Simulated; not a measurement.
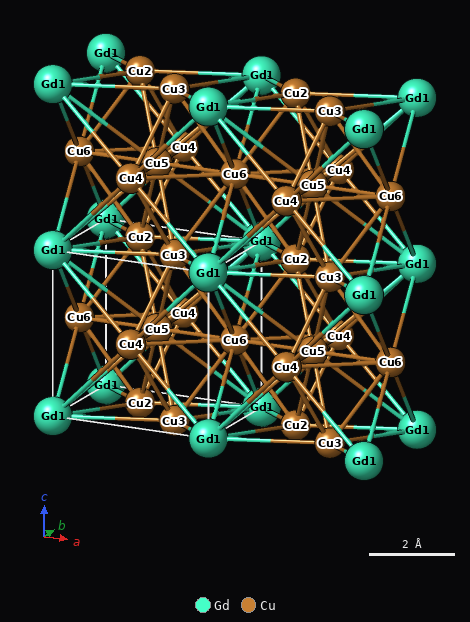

Fig. 1: The structure (ball-and-stick view of the cell of the calculation, repeated 2 × 1 × 2, seen slightly off an axis; atoms are numbered from 1 in the order of the input). An atom can appear more than once, as a periodic image.

**Run report: GdCu₅, single-point calculation (part 1 of 2)**

The run: single-point calculation of GdCu₅ (6 atoms in the cell). Method and program: DFT PBEsol, scalar-relativistic, plane waves, PAW, spin-polarised.

The structure was built on a prototype by a generator; it need not be a known phase. Figures and captions count atoms from 1; the log counts them from 0 in places.

Input file
```yaml
crystal:
  lattice:
    - [5.13362098, 0.0, 0.0]
    - [-2.56681049, 4.44584619, 0.0]
    - [0.0, 0.0, 3.97297624]
  atoms:
    - { symbol: Gd, position: [0.0, 0.0, 0.0], spin: 7.0 }
    - { symbol: Cu, position: [0.3333333333, 0.6666666667, 0.0] }
    - { symbol: Cu, position: [0.6666666667, 0.3333333333, 0.0] }
    - { symbol: Cu, position: [0.5, 0.0, 0.5] }
    - { symbol: Cu, position: [0.5, 0.5, 0.5] }
    - { symbol: Cu, position: [0.0, 0.5, 0.5] }
basis:
  ecutwfc: 420
kpoints:
  mp_grid: { grid: [6, 6, 4] }
hamiltonian:
  xc: pbesol
scf:
  occupations: { method: gaussian, width: 0.1 }
  lower_state_search: "off"
output:
  forces: true
  stress: true
  eigenvalues: true
  populations: true
  hubbard: { sites: [{ species: Gd, l: f }] }
magnetization:
  spin_polarized: true
```

Run on 8 threads of Arm Neoverse V2, 24 GiB of memory available, shared host.

Run as:
```bash
dft run input.yaml --threads 8 --pin off --max-ram 14336MiB --backend cpu --events-out ev --progress --plain --runs-dir out
```

Log
```
Gd: projections on atomic orbitals take those of the free atom [Kr 4d10] 4f7 5s2 5p6 5d1 6s2, of charge +0.00 (hamiltonian.pseudopotentials.projection_atoms); the dataset's partial waves leave at most 2.5e-4 of an orbital's norm unspanned inside its sphere
Engine: dft, aarch64-unknown-linux-gnu
Pseudopotentials: kind: paw
Pseudopotential: Gd, paw, valence charge 18, recommended cutoff 420 eV (normal), Gd.paw
Pseudopotential: Cu, paw, valence charge 19, recommended cutoff 420 eV (normal), Cu.paw
Functional definition: PBEsol
  exchange = pbesol_x
  correlation = pbesol_c
Crystal: 6 atoms, lattice volume = 90.676 Å³
Basis set: ecut = 420 eV, 1783 PW (Γ), exchange–correlation on 72×72×54 points (8 copies of the dense FFT grid, shifted against one another)
Bands: 72, of which v1, the nominal top of the filled ones, is band 57 counted from 1 (56 counted from 0)
Symmetry: 24 space group operations
Space group: P6/mmm (ITA 191), of the structure as read, at distance tolerance 4.5e-5 Å
Magnetic group: BNS 191.233 (UNI 1463), of the structure as read, at distance tolerance 4.5e-5 Å
k-points: 21 of 144
Non-local potential: Gd, projectors of the file, l = 0: 3, l = 1: 2, l = 2: 2, l = 3: 3
Non-local potential: Cu, projectors of the file, l = 0: 3, l = 1: 2, l = 2: 3, l = 3: 1
PAW form: soft (Blöchl's): semilocal exchange-correlation on the pseudo side does not see the compensation charge
PAW frozen core: Gd, regenerated for the run's functional, and the local potential with it (the file was generated under x = pbe(κ = 0.804, μ = 0.2195149727645171), c = pbe(β = 0.06672455060314922))
PAW frozen core: Cu, regenerated for the run's functional, and the local potential with it (the file was generated under x = pbe(κ = 0.804, μ = 0.2195149727645171), c = pbe(β = 0.06672455060314922))
PAW one-centre angular grid: Gd, 590 points (default); XC on 64 Gauss nodes
PAW one-centre angular grid: Cu, 590 points (default); XC on 64 Gauss nodes
Initial density: superposition of atomic densities (chi_scale 0.1, normalization cell, long waves kept (reshape's long-wave potential 0.00 eV rms))
Starting moments: Σ|m| = 7 μB on 1 of 6 sites
Initial wavefunctions: pseudopotential atomic-orbital guess
Functional: x = pbesol(κ = 0.804, μ = 0.12345679012345678), c = pbesol(β = 0.046)
SCF iter   1: F=—  HF=-42216.080696 eV  |F-HF|=—  |Δ(HF+E_count)|=         —  Δρ=6.28e-1 (↑4.33e-1 ↓6.28e-1)  dr2=1.05e3  dr2_m=2.54e1  M=0.729 μB ∫|m|=1.462 μB  β_m=0.02  ethr=3.10e-3  ⟨swp⟩=5.6  Hψ=9123  notcnv=0  defer=42
Mixer restart at iter 1: flushing history
preconditioner: auto → Kerker (q_TF=auto, 2.830 Å⁻¹)  [metal: Δε(μ)=0.008 eV  Ē_g=8.021 eV  σ=0.100 eV  W_gap=0.05  n_scr=32 (ndim 8)  ℏωp=32.9 eV  f_vac=0.000  D(μ)=15.39/eV (n_scr^D=276)]
spin=Collinear: Kerker preconditioning applied to the charge; magnetization (m = ρ↑ − ρ↓) channel mixes plain (no charge-response kernel on spin).
SCF iter   2: F=—  HF=-42195.478590 eV  |F-HF|=—  |Δ(HF+E_count)|=    2.06e1  Δρ=5.76e-1 (↑3.84e-1 ↓5.76e-1)  dr2=8.67e2  dr2_m=2.34e1  M=0.631 μB ∫|m|=1.372 μB  β_m=0.03  ethr=3.10e-3  ⟨swp⟩=2.4  Hψ=5016  notcnv=0  defer=277
Mixer restart at iter 2: flushing history
SCF iter   3: F=—  HF=-42180.657029 eV  |F-HF|=—  |Δ(HF+E_count)|=    1.48e1  Δρ=2.46e-1 (↑2.46e-1 ↓2.13e-1)  dr2=1.68e2  dr2_m=4.79e0  M=5.313 μB ∫|m|=5.633 μB  β_m=0.10  ethr=3.10e-3  ⟨swp⟩=3.0  Hψ=5220  notcnv=0  defer=278
Mixer restart at iter 3: flushing history
SCF iter   4: F=—  HF=-42175.783079 eV  |F-HF|=—  |Δ(HF+E_count)|=    4.87e0  Δρ=2.05e-1 (↑1.26e-1 ↓2.05e-1)  dr2=1.89e1  dr2_m=1.85e1  M=7.808 μB ∫|m|=7.850 μB  β_m=0.22  ethr=3.10e-3  ⟨swp⟩=3.4  Hψ=5522  notcnv=0  defer=242
Mixer restart at iter 4: flushing history
SCF iter   5: F=—  HF=-42174.128565 eV  |F-HF|=—  |Δ(HF+E_count)|=    1.65e0  Δρ=1.68e-1 (↑1.04e-1 ↓1.68e-1)  dr2=1.36e1  dr2_m=1.23e1  M=7.770 μB ∫|m|=7.804 μB  β_m=0.38  ethr=3.10e-3  ⟨swp⟩=2.5  Hψ=4250  notcnv=0  defer=271
Mixer restart at iter 5: flushing history
SCF iter   6: F=—  HF=-42172.048390 eV  |F-HF|=—  |Δ(HF+E_count)|=    2.08e0  Δρ=1.15e-1 (↑7.03e-2 ↓1.15e-1)  dr2=7.92e0  dr2_m=5.43e0  M=7.647 μB ∫|m|=7.674 μB  β_m=0.72  ethr=3.10e-3  ⟨swp⟩=2.5  Hψ=4824  notcnv=0  defer=272
Mixer restart at iter 6: flushing history
SCF iter   7: F=—  HF=-42170.135968 eV  |F-HF|=—  |Δ(HF+E_count)|=    1.91e0  Δρ=3.48e-2 (↑3.29e-2 ↓3.48e-2)  dr2=4.46e0  dr2_m=1.71e-1  M=7.103 μB ∫|m|=7.125 μB  β_m=0.30  ethr=3.10e-3  ⟨swp⟩=2.5  Hψ=5487  notcnv=0  defer=286
SCF iter   8: F=—  HF=-42171.351017 eV  |F-HF|=—  |Δ(HF+E_count)|=    1.22e0  Δρ=4.56e-2 (↑1.40e-2 ↓4.56e-2)  dr2=1.30e0  dr2_m=5.31e-1  M=7.371 μB ∫|m|=7.410 μB  β_m=1.00  ethr=3.10e-3  ⟨swp⟩=2.2  Hψ=3191  notcnv=0  defer=281
SCF iter   9: F=—  HF=-42171.325447 eV  |F-HF|=—  |Δ(HF+E_count)|=   2.56e-2  Δρ=1.64e-2 (↑1.27e-2 ↓1.64e-2)  dr2=5.85e-1  dr2_m=4.26e-3  M=7.319 μB ∫|m|=7.355 μB  β_m=0.30  ethr=1.15e-3  ⟨swp⟩=2.5  Hψ=5153  notcnv=0  defer=274
SCF iter  10: F=—  HF=-42172.194359 eV  |F-HF|=—  |Δ(HF+E_count)|=   8.69e-1  Δρ=1.79e-2 (↑1.42e-2 ↓1.79e-2)  dr2=6.87e-1  dr2_m=1.08e-2  M=7.248 μB ∫|m|=7.289 μB  β_m=1.00  ethr=5.17e-4  ⟨swp⟩=2.5  Hψ=4850  notcnv=0  defer=274
SCF iter  11: F=—  HF=-42172.558941 eV  |F-HF|=—  |Δ(HF+E_count)|=   3.65e-1  Δρ=1.28e-2 (↑1.28e-2 ↓1.25e-2)  dr2=5.08e-1  dr2_m=7.08e-5  M=7.233 μB ∫|m|=7.270 μB  β_m=0.30  ethr=5.17e-4  ⟨swp⟩=2.0  Hψ=3798  notcnv=0  defer=280
SCF iter  12: F=—  HF=-42172.626631 eV  |F-HF|=—  |Δ(HF+E_count)|=   6.77e-2  Δρ=6.56e-3 (↑4.87e-3 ↓6.56e-3)  dr2=5.10e-2  dr2_m=3.64e-3  M=7.248 μB ∫|m|=7.276 μB  β_m=0.30  ethr=4.49e-4  ⟨swp⟩=2.6  Hψ=4528  notcnv=0  defer=280
SCF iter  13: F=—  HF=-42172.758269 eV  |F-HF|=—  |Δ(HF+E_count)|=   1.32e-1  Δρ=2.19e-3 (↑2.19e-3 ↓2.05e-3)  dr2=1.37e-2  dr2_m=6.45e-4  M=7.248 μB ∫|m|=7.278 μB  β_m=1.00  ethr=4.51e-5  ⟨swp⟩=2.1  Hψ=4094  notcnv=0  defer=280
SCF iter  14: F=—  HF=-42172.811395 eV  |F-HF|=—  |Δ(HF+E_count)|=   5.31e-2  Δρ=1.98e-3 (↑1.61e-3 ↓1.98e-3)  dr2=5.98e-3  dr2_m=4.95e-4  M=7.239 μB ∫|m|=7.266 μB  β_m=0.30  ethr=1.21e-5  ⟨swp⟩=2.0  Hψ=4575  notcnv=0  defer=280
SCF iter  15: F=—  HF=-42172.834776 eV  |F-HF|=—  |Δ(HF+E_count)|=   2.34e-2  Δρ=1.91e-3 (↑6.31e-4 ↓1.91e-3)  dr2=4.08e-3  dr2_m=6.59e-4  M=7.227 μB ∫|m|=7.253 μB  β_m=0.30  ethr=5.30e-6  ⟨swp⟩=2.0  Hψ=4218  notcnv=0  defer=280
Mixer restart at iter 15: flushing history
spin-set hold released at iteration 15 (site moments' squared step at or under half its running peak, from the soft ceiling on): the magnetisation degrees of freedom join the quasi-Newton model from the next iteration; the mixer history was flushed
SCF iter  16: F=—  HF=-42172.845123 eV  |F-HF|=—  |Δ(HF+E_count)|=   1.03e-2  Δρ=4.45e-4 (↑4.45e-4 ↓4.42e-4)  dr2=9.07e-5  dr2_m=1.01e-4  M=7.234 μB ∫|m|=7.261 μB  β_m=0.65  ethr=3.61e-6  ⟨swp⟩=2.0  Hψ=3847  notcnv=0  defer=280
SCF iter  17: F=—  HF=-42172.863923 eV  |F-HF|=—  |Δ(HF+E_count)|=   1.88e-2  Δρ=5.16e-3 (↑2.51e-3 ↓5.16e-3)  dr2=4.35e-2  dr2_m=2.47e-3  M=7.207 μB ∫|m|=7.232 μB  β_m=0.65  ethr=8.02e-8  ⟨swp⟩=3.8  Hψ=7833  notcnv=0  defer=280
SCF iter  18: F=—  HF=-42172.856476 eV  |F-HF|=—  |Δ(HF+E_count)|=   7.45e-3  Δρ=8.82e-4 (↑5.09e-4 ↓8.82e-4)  dr2=1.43e-3  dr2_m=7.02e-5  M=7.235 μB ∫|m|=7.263 μB  β_m=0.73  ethr=8.02e-8  ⟨swp⟩=3.2  Hψ=7292  notcnv=0  defer=270
SCF iter  19: F=—  HF=-42172.856490 eV  |F-HF|=—  |Δ(HF+E_count)|=   1.44e-5  Δρ=6.97e-4 (↑4.35e-4 ↓6.97e-4)  dr2=9.02e-4  dr2_m=3.86e-5  M=7.240 μB ∫|m|=7.268 μB  β_m=0.53  ethr=8.02e-8  ⟨swp⟩=2.1  Hψ=5165  notcnv=0  defer=270
SCF iter  20: F=—  HF=-42172.856324 eV  |F-HF|=—  |Δ(HF+E_count)|=   1.66e-4  Δρ=2.29e-4 (↑1.02e-4 ↓2.29e-4)  dr2=1.15e-4  dr2_m=4.43e-6  M=7.236 μB ∫|m|=7.264 μB  β_m=0.49  ethr=8.02e-8  ⟨swp⟩=2.0  Hψ=5154  notcnv=0  defer=270
SCF iter  21: F=—  HF=-42172.856312 eV  |F-HF|=—  |Δ(HF+E_count)|=   1.19e-5  Δρ=8.07e-5 (↑7.30e-5 ↓8.07e-5)  dr2=2.40e-5  dr2_m=2.03e-7  M=7.235 μB ∫|m|=7.263 μB  β_m=0.44  ethr=8.02e-8  ⟨swp⟩=2.0  Hψ=3958  notcnv=0  defer=272
SCF iter  22: F=—  HF=-42172.856308 eV  |F-HF|=—  |Δ(HF+E_count)|=   4.12e-6  Δρ=4.39e-5 (↑3.64e-5 ↓4.39e-5)  dr2=4.04e-6  dr2_m=8.24e-8  M=7.235 μB ∫|m|=7.263 μB  β_m=0.63  ethr=2.12e-8  ⟨swp⟩=2.0  Hψ=3880  notcnv=0  defer=272
SCF iter  23: F=—  HF=-42172.856309 eV  |F-HF|=—  |Δ(HF+E_count)|=   1.10e-6  Δρ=9.44e-6 (↑6.45e-6 ↓9.44e-6)  dr2=2.30e-7  dr2_m=1.55e-8  M=7.235 μB ∫|m|=7.262 μB  β_m=0.82  ethr=3.58e-9  ⟨swp⟩=2.0  Hψ=4373  notcnv=0  defer=272
SCF iter  24: F=-42172.856309 eV  HF=-42172.856309 eV  |F-HF|=4.63e-8  |Δ(HF+E_count)|=   1.36e-8  Δρ=4.16e-6 (↑4.16e-6 ↓4.13e-6)  dr2=5.09e-8  dr2_m=1.24e-9  M=7.235 μB ∫|m|=7.262 μB  ethr=8.85e-11  ⟨swp⟩=10.6  Hψ=13313  notcnv=0
SCF 1 converged in 24 iterations: F = -42172.856309 eV  dr2 = 5.09e-8
  greatest PAW one-centre occupation: 1.000 electrons in one spin orbital (limit 2), on the Cu atom at site 3 (counted from 0), in its partial waves of l = 0
```

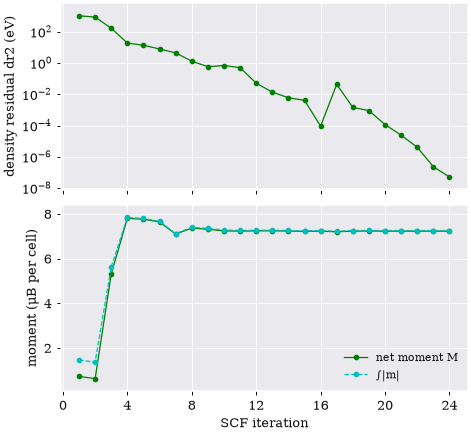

Fig. 2: Convergence of the self-consistent field: density residual dr2 and magnetic moment against the SCF iteration. The residual comes down, with one marked jump up, by a factor of about 500, at step 17. The net moment goes from 0.7 to 7.2 μB per cell.

```
SCF converged after 24 iterations
Magnetization: 7.2348 μB (60.1174 up, 52.8826 down)
Absolute magnetization: 7.2682 μB (∫|ρ↑−ρ↓|, with the PAW one-centre terms)
Spin contamination: 0.0287 ħ² per cell (⟨S²⟩ above its minimum at these occupations)
Per-site moments (μB) at R_I (Å): [(6.97674937847608, 1.222607701161105), (0.006428750609087865, 1.0223267285899877), (0.006428750609087372, 1.0223267285899877), (0.012886429740835523, 1.0223267285899877), (0.012886429740836309, 1.022326728589988), (0.012886429740836312, 1.0223267285899877)]
Free energy (F): -42172.856309 eV
Harris-Foulkes:  -42172.856309 eV  (|F-HF|=4.63e-8)
Internal energy: -42172.840937 eV  (E = F + TS)
E sigma→0 (E₀):  -42172.848623 eV
Entropy (-TS):   -0.015372 eV (-2.562 meV/atom)
Fermi energy:    15.283384 eV
```

The PBEsol single point behind this (6 atoms in its input) took 5.6 s (wall time) on 8 threads of Arm Neoverse V2. The machine was shared, so the time is rough. The program was a development build.
